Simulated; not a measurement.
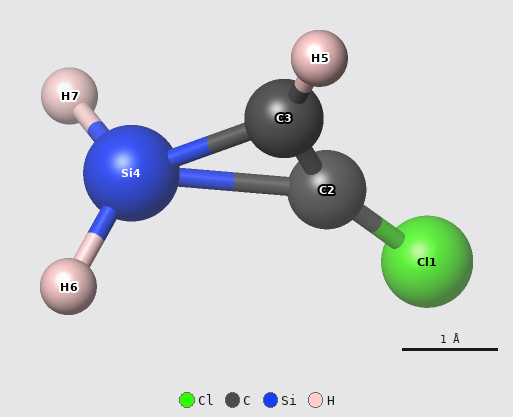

The structure as given in the input (ball-and-stick view, seen at a tilt; atoms are numbered from 1 in the order of the input). Bond lengths as drawn: C–C 1.29 Å, C–Cl 1.62 Å, C–H 1.10 Å, C–Si 1.86 to 2.07 Å and H–Si 1.48 Å.

C$_{2}$H$_{3}$ClSi (charge +1): single-point calculation

The run: single-point calculation of C$_{2}$H$_{3}$ClSi, charge +1, multiplicity 2. Method and program: r2SCAN/def2-SVP, UKS.

The geometry was optimised with PBE0/def2-SVP.

**Input file**
```yaml
crystal:
  periodic: [false, false, false]
  atoms:
    - symbol: Cl
      position_ang: [-1.355182, -2.192917, 0.266493]
    - symbol: C
      position_ang: [-0.267217, -0.990188, 0.261199]
    - symbol: C
      position_ang: [0.834537, -0.352335, 0.481346]
    - symbol: Si
      position_ang: [-0.108449, 0.956161, -0.438438]
    - symbol: H
      position_ang: [1.809876, -0.500953, 0.967204]
    - symbol: H
      position_ang: [-0.891443, 1.952076, 0.320713]
    - symbol: H
      position_ang: [0.039078, 1.060256, -1.904216]
basis:
  gaussian:
    orbitals: def2-SVP
total_charge: 1
magnetization:
  spin_polarized: true
  initial_magnetization: 1
hamiltonian:
  xc: r2scan
```

Launch command:
```bash
dft run run.yaml --threads 1 --pin off --max-ram 3480MiB --events-out events.jsonl --progress --plain --runs-dir runs
```

**Log**
```
Functional definition: r2SCAN
  name "r2SCAN"
  parameter k0 = 0.174
  parameter k1 = 0.065
  parameter a1 = 4.9479
  exchange = r2scan_x(k0 = k0, k1 = k1, a1 = a1)
  correlation = r2scan_c
881 factors; their error is unknown
mean field evaluation 1: about -22486.5928 eV, gradient 5.3e1 eV
mean field evaluation 2: about -22442.6438 eV, gradient 9.2e1 eV
mean field evaluation 4: about -22499.5602 eV, gradient 1.6e1 eV
mean field evaluation 8: about -22501.1762 eV, gradient 2.5e-1 eV
mean field evaluation 16: about -22501.1170 eV, gradient 4.5e-4 eV
mean field -22501.11698656 eV, -826.9007974512 hartree, gradient 2.9e-5 eV, S^2 0.756344; 0 other end points of the search recorded, 0 dependent functions left out
reference -22501.11699564 eV, -826.9007977850 hartree; 23, 22 occupied and 56, 57 virtual orbitals, 881 factors
Total energy: -22501.11699564 eV, -826.9007977850 hartree
```

**Results in brief**

```tsv
quantity	value
outcome	converged
total energy	−826.900798 hartree
basis functions	79
⟨S²⟩	0.756
SCF solution under orbital rotations	stable
hardware	1 thread of Arm Neoverse V2, 24 GiB of memory available, shared host
wall time	8.1 s
peak memory	0.16 GiB
```
